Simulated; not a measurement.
FH4NSi

Input

```
crystal:
  periodic: [false, false, false]
  atoms:
    - symbol: F
      position_ang: [2.001896, 2.569842, -1.028392]
    - symbol: "N"
      position_ang: [-0.572846, 2.129683, -1.221415]
    - symbol: Si
      position_ang: [0.933581, 2.295696, 0.234963]
    - symbol: H
      position_ang: [-1.336743, 1.515516, -0.949741]
    - symbol: H
      position_ang: [-0.961963, 3.033064, -1.477057]
    - symbol: H
      position_ang: [-0.115430, 1.738152, -2.043111]
    - symbol: H
      position_ang: [0.955946, 0.752261, 0.204371]
basis:
  gaussian: {orbitals: def2-TZVPD}
hamiltonian: {xc: {name: PBE0}}
output: {forces: true, orbitals: {seedname: orbitals}}
```

Run with:

```sh
dft run input.yaml --threads 2 --pin off --max-ram 4350MiB --events-out events.jsonl --progress --plain --runs-dir runs
```

Geometry: B3LYP-D3(BJ)/6-311G**.

Computed with isolated molecule in a Gaussian basis; Kohn-Sham density functional theory, functional PBE0.

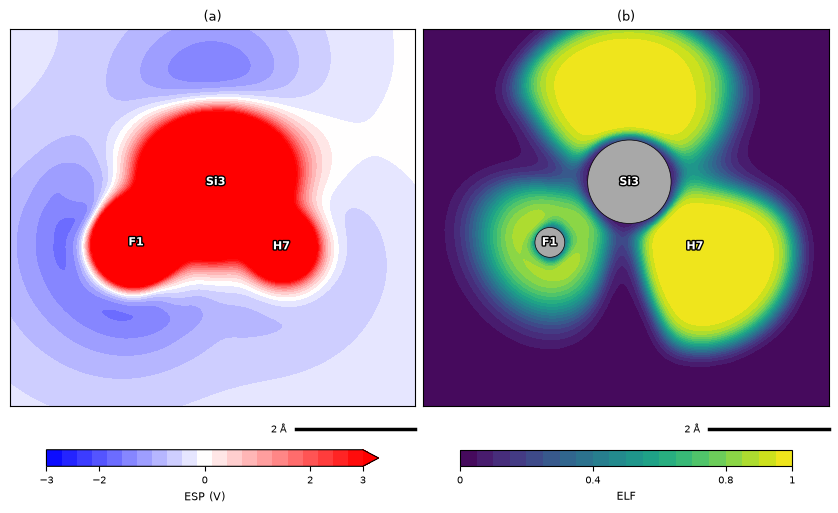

Figure 1. (a) molecular electrostatic potential; (b) ELF on the plane of atoms F1, Si3 and H7. Grey discs cover the atomic cores in the ELF map.

**What does the map show?**

- Atoms in the plane: F, Si and H.
- Si–F (1.68 Å): the ELF peaks at about 0.85 in the valence shell of F, 0.6 Å from its nucleus, and is about 0.55 at the midpoint.
- Si–H (1.54 Å): the ELF climbs to about 1 towards the hydrogen, as it does in any bond to H.
- The ELF also peaks beside F1 and Si3, away from the bonds: lone-pair regions.
- In this plane, outside the dense part of the molecule, the potential is most negative (−1.6 V) near F1.

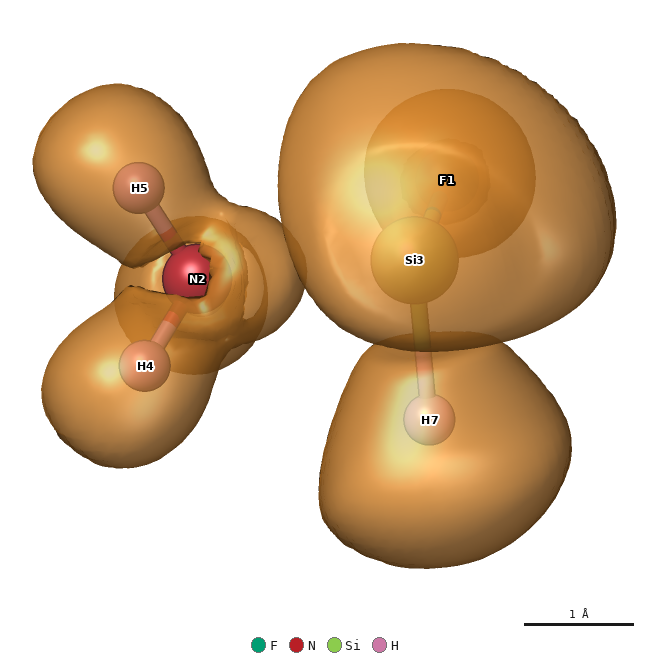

Figure 2. Isosurface of the electron localisation function at 0.75 (orange), seen at a tilt. Only the valence region is drawn (cores and ρ < 0.01 e/Å³ removed).

**Describe the localisation domains.**

At this value the surface marks out one region around a hydrogen nucleus, one lobe on Si, pointing away from the bonds (lone pairs), one region wrapped around F (its lone pairs, merged into a ring or cap) and one joined region spread over several atoms (H, N), in which their bonds and any lone pairs are merged. Along the contacts the grid gives the following. N–H (1.02 Å): the ELF climbs to about 1 towards the hydrogen: an ordinary covalent bond to hydrogen.

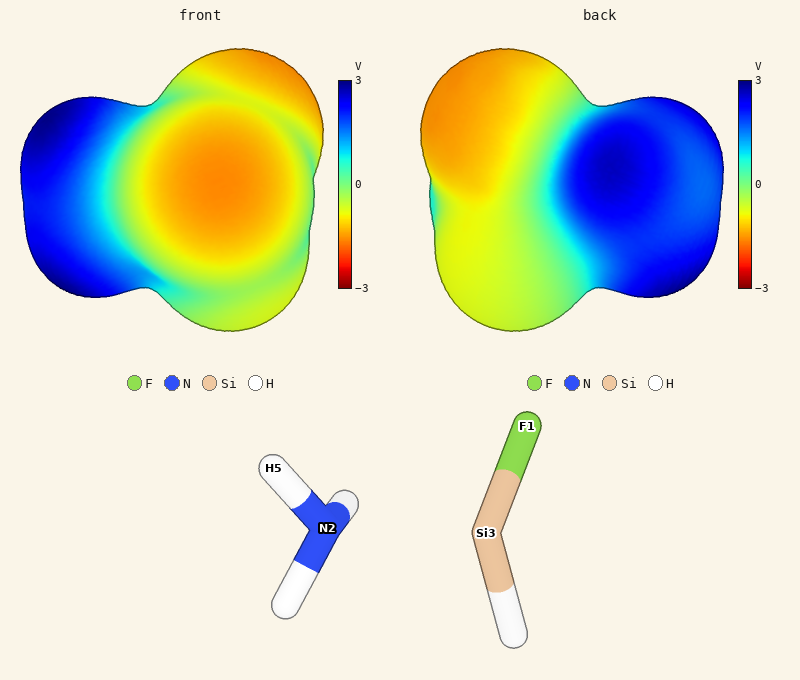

Figure 3. The electrostatic potential painted on the density surface at 0.002 e/bohr³, seen from the front and from behind; red is negative and blue positive. The bare structure is drawn below in the same view.

**Which sites attract a positive test charge, and which a negative one?**

A positive charge is drawn to the negative regions and a negative charge to the positive ones. The most negative region (about −1.6 V) lies over F1 and Si3, the most positive (about +2.9 V) over H4 and H5.

**What dipole moment does the calculation give?**

Its dipole moment is 5.24 D.

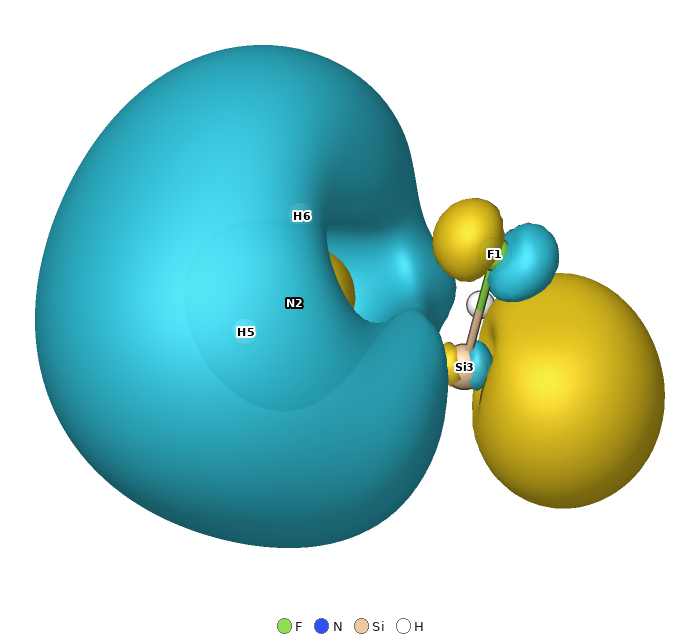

Figure 4. One frontier orbital at ±0.06 Å⁻³ᐟ² (yellow and cyan are the two phases), seen from one side.

**Which orbital is it: HOMO or LUMO?**

The LUMO, at −0.75 eV. Its weight (Hirshfeld) is mainly on Si3 (about 25 %), H4 (about 20 %), H5 (about 20 %), H6 (about 15 %) and N2 (about 15 %).

The run behind this (7 atoms in its input) took 2.2 s of wall time on 2 threads of Arm Neoverse V1. The host was shared, so the time is rough. The program was a development build.
